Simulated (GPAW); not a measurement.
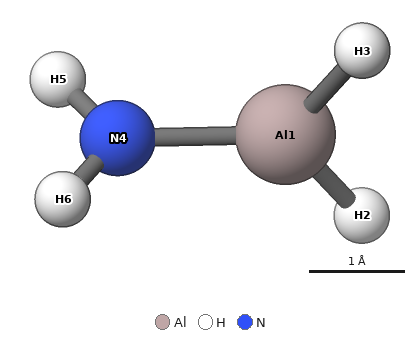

The structure (ball-and-stick view, seen at a tilt; atoms are numbered from 1 in the order of the input). Sticks mark near contacts.

## Property calculation of AlNH4

The run: property calculation of AlNH4 (AlH2(NH2)), SMILES [H][Al]([H])[NH2]. Method and program: PBE/real-space grid, RKS, scalar-relativistic datasets (GPAW 26.7.0).

The geometry comes from this level: GFN2-xTB.

Output:
```
__  _  _
 | _ |_)|_||  |
 |__||  | ||/\| - 26.7.0

units:  Angstrom and eV
cores:  1
OpenMP: False

Versions:
  Python: 3.12.14
  ASE:    3.29.0
  Numpy:  2.5.5
  Scipy:  1.18.1
  Libxc:  7.0.0

Input parameters:
  mode=FD(),
  h=0.18,
  maxiter=150,
  xc=XC(name='PBE')

Diagonalizing LCAO Hamiltonian
Converting LCAO to fd mode
         .----------------------------.
        /|                            |
       / |                            |
      /  |                            |
     /   |                            |
    /    |                            |
   /     |                            |
  /      |                            |
 *       |                            |
 |       |        H                   |
 |       |         Al  H              |
 |       |     HN                     |
 |       |                            |
 |       .-----H----------------------.
 |      /                            /
 |     /                            /
 |    /                            /
 |   /                            /
 |  /                            /
 | /                            /
 |/                            /
 *----------------------------*

Atoms  # Å, Bohr magnetons
|   | symbol |        x |        y |        z |    initial magnetic moments |
|---|--------|----------|----------|----------|-----------------------------|
| 0 |     Al | 5.715050 | 6.577270 | 5.323860 | ( 0.0000,  0.0000,  0.0000) |
| 1 |      H | 7.254970 | 6.621580 | 5.359990 | ( 0.0000,  0.0000,  0.0000) |
| 2 |      H | 4.986290 | 7.936040 | 5.299200 | ( 0.0000,  0.0000,  0.0000) |
| 3 |      N | 4.826070 | 5.040480 | 5.313080 | ( 0.0000,  0.0000,  0.0000) |
| 4 |      H | 4.500000 | 4.529560 | 4.500000 | ( 0.0000,  0.0000,  0.0000) |
| 5 |      H | 4.540600 | 4.500000 | 6.122490 | ( 0.0000,  0.0000,  0.0000) |

Unit cell  # Å
| periodic |         x |         y |         z |   lengths |    angles |
|----------|-----------|-----------|-----------|-----------|-----------|
|       no | 11.754970 |  0.000000 |  0.000000 | 11.754970 | 90.000000 |
|       no |  0.000000 | 12.436040 |  0.000000 | 12.436040 | 90.000000 |
|       no |  0.000000 |  0.000000 | 10.622490 | 10.622490 | 90.000000 |

Number of symmetries: 1
Symmetry operations  # r_c * U_cc + t_c -> r_c
|   | kind |            matrix            |
|---|------|------------------------------|
| 0 |  E   |  1, 0, 0,  0, 1, 0,  0, 0, 1 |

BZ-sampling:
  Number of BZ points: 1
  Number of IBZ points: 1

  Monkhorst-Pack size: [1, 1, 1]
  Monkhorst-Pack shift: [0, 0, 0]

K-points  # in reciprocal-cell coordinates
|   |                                coordinates |     weight |
|---|--------------------------------------------|------------|
| 0 | (  0.00000000,   0.00000000,   0.00000000) | 1.00000000 |

Uniform wave function grid shape: (np.int64(63), np.int64(67), np.int64(59))
Spin-components: 1 (collinear spins)
Bands:           12
Projectors:      22
Spin-degeneracy: 2
Datatype:        float64

  Storage: CPU
  Wave functions: 23_907_744 bytes (23_907_744 per core)

Parallelization:
  kpt:    1
  domain: 1
  band:   1

Density:
  Valence electrons: 12.0
  Components: 1
  Grid points: [64 68 60]
  Charge: 0.0  # |e|

Potential:
  Grid points: [64 68 60]

species:
  Al:
    name:    Aluminium
    Z:       13.0
    valence: 3
    core:    10
    charge:  0.0  # [|e|]
    file:    Al.PBE.gz
    compensation charges:
      type: gauss
      rc: 0.34  # [Å]
      lmax: 2
    cutoffs:
      filter: 1.91  # [Å]
      core: 2.36  # [Å]
    projectors
    | kind |    occ | energy [eV] | rcut [Å] |
    |------|--------|-------------|----------|
    |   3s |  2.000 |      -7.753 |    1.085 |
    |   3p |  1.000 |      -2.712 |    1.085 |
    |    s |        |      19.459 |    1.085 |
    |    p |        |      24.499 |    1.085 |
    |    d |        |       0.000 |    1.085 |

    Using partial waves for Al as LCAO basis

  H:
    name:    Hydrogen
    Z:       1.0
    valence: 1
    core:    0
    charge:  0.0  # [|e|]
    file:    H.PBE.gz
    compensation charges:
      type: gauss
      rc: 0.15  # [Å]
      lmax: 2
    cutoffs:
      filter: 0.85  # [Å]
      core: 0.53  # [Å]
    projectors
    | kind |    occ | energy [eV] | rcut [Å] |
    |------|--------|-------------|----------|
    |   1s |  1.000 |      -6.494 |    0.476 |
    |    s |        |      20.717 |    0.476 |
    |    p |        |       0.000 |    0.476 |

    Using partial waves for H as LCAO basis

  N:
    name:    Nitrogen
    Z:       7.0
    valence: 5
    core:    2
    charge:  0.0  # [|e|]
    file:    N.PBE.gz
    compensation charges:
      type: gauss
      rc: 0.18  # [Å]
      lmax: 2
    cutoffs:
      filter: 1.11  # [Å]
      core: 0.96  # [Å]
    projectors
    | kind |    occ | energy [eV] | rcut [Å] |
    |------|--------|-------------|----------|
    |   2s |  2.000 |     -18.583 |    0.603 |
    |   2p |  3.000 |      -7.089 |    0.529 |
    |    s |        |       8.629 |    0.603 |
    |    p |        |      20.123 |    0.529 |
    |    d |        |       0.000 |    0.577 |

    Using partial waves for N as LCAO basis

Reference energy: -8135.105418  # eV

eigensolver:
  PPCG
  Converge bands: occupied
  niter=2

density mixing:
  MSR1-Mixer
  Pratt-step length: 0.05
  Maximum mixing coefficient: 0.75
  Old densities: 10
  SVD Regularization: 0.005
  Good broyden scale: 1.0
  Trust region scale: 1.0
  Backstep threshold: 4.0
  History deletion threshold: 6.0
  Fourier metric: weight=20.0, sigma=0.015

occupation numbers:
  # Zero width

FastPoissonSolver using
    Stencil: 6*3+1=19 point O(h^6) finite-difference Laplacian
    FFT axes: []
    FST axes: [np.int64(2), np.int64(0), np.int64(1)]

xc functional:
  name: PBE with 2 nearest neighbor stencil
interpolation: tri-quintic # 5. degree polynomial

Initialization done in: 7.492 s

convergence criteria:
- Maximum [total energy] change in last 3 cyles: 0.0005 eV / valence electron
- Maximum integral of absolute [dens]ity change: 0.0001 electrons / valence electron
- Maximum integral of absolute [eigenst]ate change: 4e-08 eV^2 / valence electron
maximum number of iterations: 150

SCF iterations
|iter     |     time |      energy | eigst |  dens |
|---------|----------|-------------|-------|-------|
|iter:   1| 00:00:11 |  -29.862003 | +1.17 |       |
|iter:   2| 00:00:16 |  -28.990387 | -0.02 | -0.45 |
|iter:   3| 00:00:20 |  -25.574804 | +0.51 | -0.49 |
|iter:   4| 00:00:24 |  -25.516943 | +0.12 | -1.10 |
|iter:   5| 00:00:28 |  -25.507257 | -1.08 | -1.49 |
|iter:   6| 00:00:34 |  -25.508759 | -1.92 | -2.04 |
|iter:   7| 00:00:38 |  -25.508948c| -2.83 | -2.49 |
|iter:   8| 00:00:43 |  -25.508958c| -3.81 | -3.24 |
|iter:   9| 00:00:47 |  -25.508959c| -4.52 | -3.66 |
|iter:  10| 00:00:52 |  -25.508959c| -5.31 | -4.19c|
|iter:  11| 00:00:56 |  -25.508959c| -6.01 | -4.65c|
|iter:  12| 00:01:02 |  -25.508959c| -6.70 | -5.09c|
|iter:  13| 00:01:07 |  -25.508959c| -7.36 | -5.44c|
|iter:  14| 00:01:11 |  -25.508959c| -7.66c| -5.86c|

Converged in 14 steps
SCF loop duration: 63.028 s (4.502 s/step)
Energy contributions relative to reference atoms: (reference = -8135.105418)

Energy contributions:
  Kinetic:          31.568309
  Coulomb:         -32.292000
  Zero:              0.408767
  External:          0.000000
  Xc:              -25.194036
  Entropy:           0.000000
  Spinorbit:         0.000000
  ----------------------------
  Free energy:     -25.508959
  Extrapolated:    -25.508959

dipole moment: (-0.123763, -0.213706, -0.001450)  # |e|*Ang

Fermi level: -3.753
Eigenvalues  # (at kpt = [0.000, 0.000, 0.000])
| band index |      eig [eV] | occ [0-2] |
|------------|---------------|-----------|
|          0 |       -20.231 |     2.000 |
|          1 |       -11.356 |     2.000 |
|          2 |       -10.739 |     2.000 |
|          3 |        -8.372 |     2.000 |
|          4 |        -7.191 |     2.000 |
|          5 |        -5.486 |     2.000 |
|          6 |        -2.020 |     0.000 |
|          7 |        -0.789 |     0.000 |
|          8 |         0.553 |     0.000 |
|          9 |         0.705 |     0.000 |
|         10 |         0.908 |     0.000 |
|         11 |         1.064 |     0.000 |

Gap: 3.466 eV
Transition (v -> c):
  (s=0, k=0, n=5, [0.00, 0.00, 0.00]) -> (s=0, k=0, n=6, [0.00, 0.00, 0.00])
No difference between direct/indirect transitions
vacuum-level: 0.000  # V
Energy                  -25.50896 eV

Forces  # eV/Ang
|        x |        y |        z |
|----------|----------|----------|
| -0.12852 | -0.18608 | -0.00472 |  # Al   0
|  0.83055 | -0.04486 |  0.04347 |  # H    1
| -0.44515 |  0.68059 | -0.03701 |  # H    2
| -0.39649 | -0.53374 |  0.00615 |  # N    3
|  0.00337 |  0.08985 | -0.16186 |  # H    4
|  0.07466 |  0.04095 |  0.16070 |  # H    5

Force computation time: 0.172  # s
Forces (eV/Ang)
Al   -0.1285   -0.1861   -0.0047
H     0.8306   -0.0449    0.0435
H    -0.4452    0.6806   -0.0370
N    -0.3965   -0.5337    0.0062
H     0.0034    0.0899   -0.1619
H     0.0747    0.0409    0.1607
Dipole                  1.186 D
HOMO                    -5.486 eV
LUMO                    -2.020 eV
Gap: 3.466 eV
```

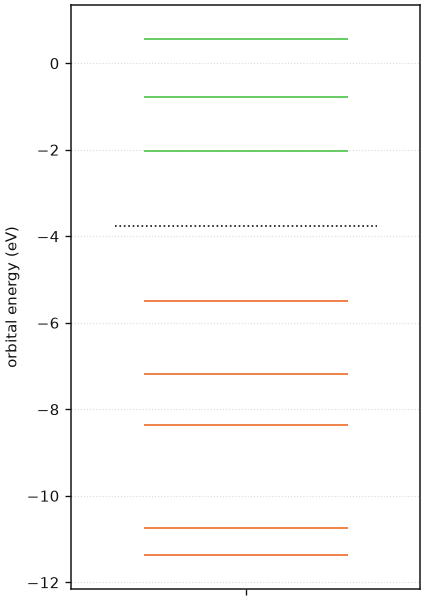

Orbital energies near the frontier; the dotted line parts filled from empty levels, and levels within 0.02 eV of each other stand side by side. Highest filled −5.49 eV, lowest empty −2.02 eV, 3.47 eV apart.

This output came from the following input.

Input (molecule_sp.py):
```python
import numpy as np
from ase.io import read
from ase.units import Debye
from gpaw import GPAW

# Set up the molecule
molecule = read('molecule.xyz')
molecule.center(vacuum=4.5)

# DFT calculator
gpaw_calc = GPAW(mode='fd', h=0.18, xc='PBE', maxiter=150, txt='-')
molecule.calc = gpaw_calc

energy = molecule.get_potential_energy()
print(f'Energy                  {energy:.5f} eV')
forces = molecule.get_forces()
print('Forces (eV/Ang)')
for symbol, f in zip(molecule.symbols, forces):
    print(f'{symbol:2} {f[0]:9.4f} {f[1]:9.4f} {f[2]:9.4f}')
dipole = molecule.get_dipole_moment() / Debye
print(f'Dipole                  {np.linalg.norm(dipole):.3f} D')
homo, lumo = gpaw_calc.get_homo_lumo()
print(f'HOMO                    {homo:.3f} eV')
print(f'LUMO                    {lumo:.3f} eV')
print(f'Gap: {lumo - homo:.3f} eV')
```

File molecule.xyz:
```
6

Al     0.411220     0.709780     0.004090
H      1.951140     0.754090     0.040220
H     -0.317540     2.068550    -0.020570
N     -0.477760    -0.827010    -0.006690
H     -0.803830    -1.337930    -0.819770
H     -0.763230    -1.367490     0.802720
```

Command:
```bash
OMP_NUM_THREADS=1 python molecule_sp.py
```

Results in brief:

| quantity | value |
| --- | --- |
| outcome | converged |
| energy relative to the program's reference atoms | −25.5090 eV |
| largest force | 0.833 eV/Å |
| HOMO | −5.49 eV |
| LUMO | −2.02 eV |
| dipole moment | 1.19 D |
| hardware | 1 thread of AMD EPYC (Zen 3), 189 GiB of memory available, shared host |
| wall time | 73 s |
| peak memory | 0.61 GiB |
